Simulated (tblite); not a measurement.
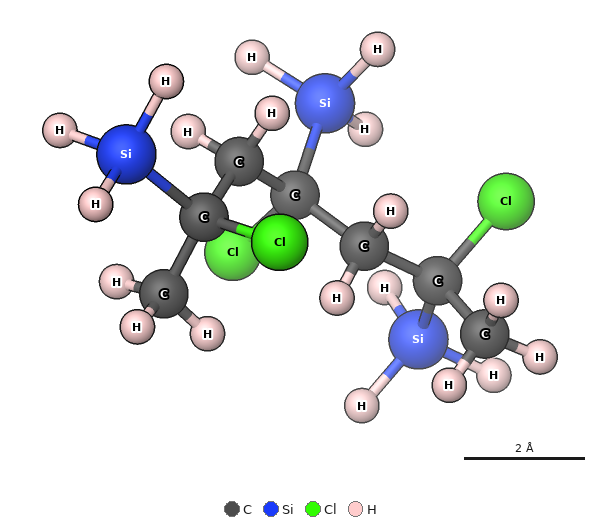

*The starting structure (ball-and-stick view, seen at a tilt).*

Bond lengths as drawn: C–C 1.53 to 1.59 Å, C–Cl 1.81 to 1.82 Å, C–H 1.09 to 1.11 Å, C–Si 1.91 to 1.99 Å and H–Si 1.48 to 1.50 Å.

**C₇H₁₉Cl₃Si₃: geometry relaxation**

C₇H₁₉Cl₃Si₃, SMILES C[C@]([SiH3])(Cl)C[C@@]([SiH3])(Cl)C[C@](C)([SiH3])Cl, computed with GFN2-xTB geometry optimisation, gas phase (tblite 0.8.0).

## Input file
```
{"job": {"xc": "GFN2-xTB", "basis": "xTB", "kind": "relax"}, "charge": 0, "multiplicity": 1}
C      2.303900    -0.331400    -1.585800
C      2.304000     0.443900    -0.266200
Si     4.183100     0.659400     0.365200
Cl     1.806100     2.162500    -0.586900
C      1.447800    -0.184500     0.901400
C     -0.055000    -0.655500     0.683100
Si    -0.684500    -1.306200     2.420300
Cl    -0.011600    -2.166800    -0.308500
C     -0.909500     0.449400     0.002600
C     -2.469900     0.437100    -0.220100
C     -2.804200     1.704000    -1.063200
Si    -3.272800    -1.087700    -1.033800
Cl    -3.346400     0.669700     1.356700
H      2.623200    -1.367200    -1.448500
H      2.972300     0.127900    -2.318600
H      1.301500    -0.334600    -2.034800
H      4.191100     1.465400     1.618900
H      4.989900     1.312500    -0.693300
H      4.732000    -0.681300     0.653200
H      2.014100    -1.048100     1.286600
H      1.448800     0.546700     1.729900
H      0.314200    -2.257600     2.979200
H     -0.776200    -0.149800     3.369800
H     -2.000900    -2.003700     2.290800
H     -0.704600     1.386900     0.555300
H     -0.493300     0.593200    -0.992200
H     -2.344100     1.659500    -2.057800
H     -3.882000     1.837100    -1.201000
H     -2.423700     2.615800    -0.578100
H     -3.160500    -2.284900    -0.161100
H     -2.598200    -1.354600    -2.337300
H     -4.709900    -0.825300    -1.311000
```

The first line tells a small driver script what to run in tblite; the rest is the geometry in Å.

Launched with:
```bash
OMP_NUM_THREADS=1 python <driver script> task.json out
```

## Log
```
step      E/eV     max force
  0   -1184.27301    1.169
  1   -1184.37544    0.592
  2   -1184.46442    0.436
  3   -1184.49372    0.424
  4   -1184.54655    0.405
  5   -1184.57595    0.325
  6   -1184.61218    0.433
  7   -1184.64217    0.440
  8   -1184.67220    0.347
  9   -1184.69537    0.295
 10   -1184.71409    0.258
 11   -1184.72749    0.247
 12   -1184.73734    0.227
 13   -1184.74531    0.195
 14   -1184.75185    0.193
 15   -1184.75685    0.136
 16   -1184.76098    0.115
 17   -1184.76454    0.096
 18   -1184.76758    0.107
 19   -1184.77026    0.106
 20   -1184.77288    0.101
 21   -1184.77583    0.113
 22   -1184.77906    0.122
 23   -1184.78182    0.100
 24   -1184.78368    0.089
 25   -1184.78496    0.058
 26   -1184.78609    0.059
 27   -1184.78722    0.063
 28   -1184.78829    0.072
 29   -1184.78934    0.063
 30   -1184.79042    0.060
 31   -1184.79147    0.059
 32   -1184.79227    0.063
 33   -1184.79280    0.043
 34   -1184.79323    0.051
 35   -1184.79371    0.048
 36   -1184.79424    0.056
 37   -1184.79472    0.048
 38   -1184.79508    0.029
 39   -1184.79508    0.029
 40   -1184.79522    0.024
 41   -1184.79555    0.027
 42   -1184.79562    0.025
 43   -1184.79588    0.026
 44   -1184.79605    0.027
 45   -1184.79632    0.033
 46   -1184.79657    0.031
 47   -1184.79681    0.027
 48   -1184.79703    0.026
 49   -1184.79726    0.026
 50   -1184.79751    0.029
 51   -1184.79777    0.032
 52   -1184.79804    0.037
 53   -1184.79832    0.036
 54   -1184.79859    0.029
 55   -1184.79881    0.027
 56   -1184.79900    0.030
 57   -1184.79917    0.035
 58   -1184.79935    0.036
 59   -1184.79955    0.033
 60   -1184.79975    0.028
 61   -1184.79994    0.025
 62   -1184.80008    0.023
 63   -1184.80021    0.026
 64   -1184.80034    0.029
 65   -1184.80049    0.025
 66   -1184.80066    0.023
 67   -1184.80084    0.024
 68   -1184.80101    0.027
 69   -1184.80115    0.030
 70   -1184.80127    0.020
 71   -1184.80136    0.016
 72   -1184.80145    0.017
 73   -1184.80154    0.026
 74   -1184.80163    0.024
 75   -1184.80171    0.017
 76   -1184.80178    0.018
 77   -1184.80184    0.017
 78   -1184.80192    0.019
 79   -1184.80199    0.018
 80   -1184.80204    0.014
 81   -1184.80208    0.014
 82   -1184.80212    0.014
 83   -1184.80216    0.017
 84   -1184.80221    0.015
 85   -1184.80223    0.011
 86   -1184.80226    0.010
 87   -1184.80228    0.010
 88   -1184.80232    0.013
 89   -1184.80236    0.014
 90   -1184.80240    0.011
 91   -1184.80243    0.014
 92   -1184.80247    0.013
 93   -1184.80250    0.011
 94   -1184.80254    0.014
 95   -1184.80258    0.013
 96   -1184.80262    0.013
 97   -1184.80267    0.015
 98   -1184.80271    0.013
 99   -1184.80275    0.013
100   -1184.80279    0.012
101   -1184.80281    0.010
102   -1184.80284    0.007
103   -1184.80286    0.008
104   -1184.80289    0.012
105   -1184.80290    0.013
106   -1184.80292    0.009
107   -1184.80294    0.008
108   -1184.80295    0.008
109   -1184.80297    0.011
110   -1184.80298    0.010
111   -1184.80300    0.008
112   -1184.80301    0.008
113   -1184.80303    0.008
114   -1184.80304    0.007
115   -1184.80305    0.005
116   -1184.80306    0.005
117   -1184.80307    0.008
118   -1184.80308    0.008
119   -1184.80308    0.004
120   -1184.80309    0.004
```

## Trajectory as extended XYZ (Å, eV, eV/Å), 3 of the 12 frames kept, from step=0 to step=120
```
32
Properties=species:S:1:pos:R:3:forces:R:3 step=0 energy=-1184.27301
C     2.3039   -0.3314   -1.5858   -0.4990   0.2170  -0.0380
C     2.3040    0.4439   -0.2662    0.6230  -0.5920   0.7930
Si    4.1831    0.6594    0.3652   -0.3610   0.0880   0.0630
Cl    1.8061    2.1625   -0.5869   -0.0860  -0.3270   0.0300
C     1.4478   -0.1845    0.9014   -0.3450   0.3300  -0.5650
C    -0.0550   -0.6555    0.6831    0.2820   0.4620   0.5520
Si   -0.6845   -1.3062    2.4203   -0.4240   0.1520   0.2430
Cl   -0.0116   -2.1668   -0.3085   -0.1940   0.2530  -0.0770
C    -0.9095    0.4494    0.0026   -0.2230   0.2110   0.2080
C    -2.4699    0.4371   -0.2201    0.7500   0.6270  -0.1520
C    -2.8042    1.7040   -1.0632    0.2650  -0.0400   0.2280
Si   -3.2728   -1.0877   -1.0338   -0.0730  -0.8790  -0.3310
Cl   -3.3464    0.6697    1.3567    0.3620  -0.1720  -0.1150
H     2.6232   -1.3672   -1.4485   -0.0910   0.2170   0.1820
H     2.9723    0.1279   -2.3186   -0.0230   0.0460   0.2260
H     1.3015   -0.3346   -2.0348    0.2220  -0.1020   0.1120
H     4.1911    1.4654    1.6189   -0.0860  -0.2400  -0.4670
H     4.9899    1.3125   -0.6933   -0.3280  -0.1540   0.2580
H     4.7320   -0.6813    0.6532   -0.1320   0.1800  -0.0760
H     2.0141   -1.0481    1.2866   -0.2390   0.1550  -0.3490
H     1.4488    0.5467    1.7299   -0.1410  -0.1380  -0.3930
H     0.3142   -2.2576    2.9792   -0.2250   0.2710  -0.2990
H    -0.7762   -0.1498    3.3698    0.0290  -0.4040  -0.4400
H    -2.0009   -2.0037    2.2908    0.6150   0.3200  -0.0420
H    -0.7046    1.3869    0.5553    0.0250  -0.4020  -0.0490
H    -0.4933    0.5932   -0.9922   -0.0190   0.0050  -0.2110
H    -2.3441    1.6595   -2.0578   -0.0850  -0.1860   0.2650
H    -3.8820    1.8371   -1.2010    0.2340  -0.2130   0.1320
H    -2.4237    2.6158   -0.5781   -0.0830  -0.3280  -0.0360
H    -3.1605   -2.2849   -0.1611   -0.0270   0.4440  -0.2140
H    -2.5982   -1.3546   -2.3373   -0.1530   0.1510   0.4090
H    -4.7099   -0.8253   -1.3110    0.4310   0.0500   0.1530
32
Properties=species:S:1:pos:R:3:forces:R:3 step=65 energy=-1184.80049
C     2.2393   -0.3643   -1.5647   -0.0010  -0.0020   0.0050
C     2.2849    0.3830   -0.2464   -0.0010  -0.0030  -0.0070
Si    4.0925    0.5743    0.3954   -0.0050  -0.0050  -0.0070
Cl    1.8354    2.1118   -0.5747   -0.0040  -0.0030   0.0120
C     1.3985   -0.1912    0.8601    0.0080   0.0040  -0.0060
C    -0.0800   -0.5465    0.6486    0.0120   0.0030  -0.0010
Si   -0.7539   -1.1471    2.3589    0.0060  -0.0010  -0.0130
Cl   -0.1840   -2.0218   -0.3840    0.0090   0.0220   0.0070
C    -0.8375    0.5709   -0.0431   -0.0010  -0.0110   0.0050
C    -2.3419    0.4345   -0.2164    0.0040  -0.0070   0.0000
C    -2.8461    1.6628   -0.9621   -0.0070   0.0010   0.0060
Si   -3.0363   -1.1545   -1.0537    0.0090   0.0180   0.0110
Cl   -3.0911    0.4830    1.4247    0.0130   0.0010  -0.0090
H     2.5139   -1.4036   -1.3943   -0.0190  -0.0020  -0.0090
H     2.9508    0.0698   -2.2657   -0.0120  -0.0050   0.0040
H     1.2542   -0.3382   -2.0266    0.0060  -0.0140   0.0120
H     4.0447    1.3814    1.6107   -0.0030  -0.0050  -0.0010
H     4.8524    1.2387   -0.6583   -0.0040  -0.0020   0.0020
H     4.6307   -0.7594    0.6702   -0.0040   0.0040   0.0020
H     1.8977   -1.1032    1.1998    0.0100   0.0110   0.0000
H     1.4285    0.5171    1.6939    0.0010  -0.0090   0.0020
H     0.3233   -2.0185    2.8515    0.0010   0.0060   0.0000
H    -0.8654   -0.0111    3.2667   -0.0090   0.0080   0.0030
H    -1.9325   -1.9821    2.2051   -0.0110  -0.0100  -0.0010
H    -0.6378    1.4837    0.5301    0.0020  -0.0030  -0.0190
H    -0.4309    0.7198   -1.0479   -0.0040   0.0090   0.0150
H    -2.4891    1.6392   -1.9904    0.0030   0.0060   0.0050
H    -3.9323    1.6850   -0.9777   -0.0170   0.0030  -0.0060
H    -2.4908    2.5805   -0.4941    0.0050   0.0080   0.0040
H    -3.0475   -2.2859   -0.1403    0.0120  -0.0110   0.0060
H    -2.3349   -1.3746   -2.3145    0.0100  -0.0030  -0.0120
H    -4.4300   -0.8019   -1.3459   -0.0090  -0.0060  -0.0090
32
Properties=species:S:1:pos:R:3:forces:R:3 step=120 energy=-1184.80309
C     2.2032   -0.3749   -1.5606    0.0000   0.0000  -0.0030
C     2.2777    0.3808   -0.2485    0.0000   0.0000  -0.0010
Si    4.0960    0.5483    0.3663    0.0000   0.0000   0.0010
Cl    1.8416    2.1130   -0.5775    0.0000  -0.0010   0.0000
C     1.3994   -0.1738    0.8739    0.0020   0.0000   0.0000
C    -0.0785   -0.5321    0.6695    0.0020  -0.0010   0.0010
Si   -0.7560   -1.1261    2.3803    0.0000   0.0010   0.0000
Cl   -0.1753   -2.0143   -0.3513   -0.0020  -0.0010   0.0000
C    -0.8399    0.5798   -0.0269    0.0010  -0.0010   0.0000
C    -2.3406    0.4275   -0.2184    0.0000   0.0020   0.0000
C    -2.8555    1.6660   -0.9399   -0.0010   0.0010  -0.0020
Si   -2.9920   -1.1561   -1.0990    0.0010   0.0000  -0.0010
Cl   -3.1091    0.4292    1.4129   -0.0030   0.0020   0.0010
H     2.4663   -1.4166   -1.3882   -0.0010  -0.0010  -0.0020
H     2.9082    0.0455   -2.2758    0.0020   0.0030   0.0000
H     1.2120   -0.3416   -2.0077   -0.0020   0.0000  -0.0010
H     4.0764    1.3552    1.5823   -0.0010   0.0020   0.0010
H     4.8506    1.1999   -0.6987   -0.0010   0.0010  -0.0010
H     4.6165   -0.7929    0.6368    0.0010  -0.0020   0.0010
H     1.9009   -1.0794    1.2265   -0.0010   0.0000   0.0000
H     1.4329    0.5473    1.6962    0.0010  -0.0020   0.0030
H     0.3405   -1.9584    2.8977   -0.0010   0.0000   0.0010
H    -0.9092    0.0165    3.2742   -0.0010  -0.0010   0.0000
H    -1.9069   -1.9996    2.2202    0.0020   0.0000   0.0020
H    -0.6541    1.4929    0.5500    0.0000   0.0000  -0.0010
H    -0.4255    0.7385   -1.0264    0.0010   0.0010   0.0000
H    -2.4688    1.6850   -1.9573    0.0000   0.0000  -0.0020
H    -3.9415    1.6631   -0.9868   -0.0010   0.0000   0.0020
H    -2.5360    2.5767   -0.4333    0.0000   0.0000   0.0000
H    -3.0166   -2.2999   -0.2003    0.0000   0.0010  -0.0010
H    -2.2503   -1.3467   -2.3426    0.0010  -0.0020   0.0010
H    -4.3815   -0.8212   -1.4323    0.0020   0.0020  -0.0010
```

## Summary

- outcome: converged
- total energy: −1184.8031 eV
- hardware: 1 CPU thread, shared host
- wall time: 4.6 s
- peak memory: 1.5 GiB

Hardware: one thread of Arm Neoverse N1. The machine was shared with other jobs.
